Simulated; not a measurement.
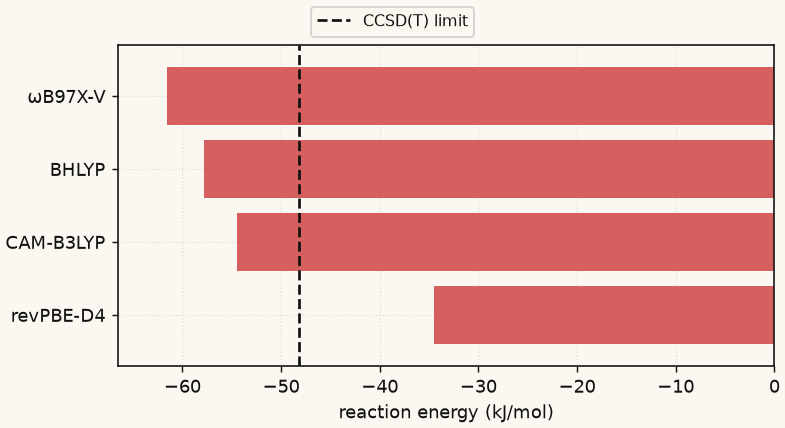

Electronic reaction energy of CH₇BSi₂ (C[SiH]1B[SiH2]1) → CH₇BSi₂ (BC1[SiH2][SiH2]1) (SMILES in brackets) at several levels (functionals in def2-TZVPP unless a basis is named), isolated molecules at PBE0-D4 triple-zeta geometries, minima by their frequencies, no zero-point or thermal terms. The line is frozen-core CCSD(T) at the basis limit (MP2 extrapolated from triple and quadruple zeta, plus CCSD(T) less MP2 in a smaller set). No dispersion term is added to BHLYP and CAM-B3LYP.

Which level comes closest to the line (CCSD(T) limit), and which misses most?

Closest CAM-B3LYP (−54.5 kJ/mol), against −48.2 kJ/mol; farthest revPBE-D4 (−34.5 kJ/mol).

Give the values.

```tsv
level	kJ/mol	less CCSD(T) limit
ωB97X-V	−61.6	−13.4
BHLYP	−57.8	−9.7
CAM-B3LYP	−54.5	−6.3
revPBE-D4	−34.5	13.6
CCSD(T) limit	−48.2	0.0
```
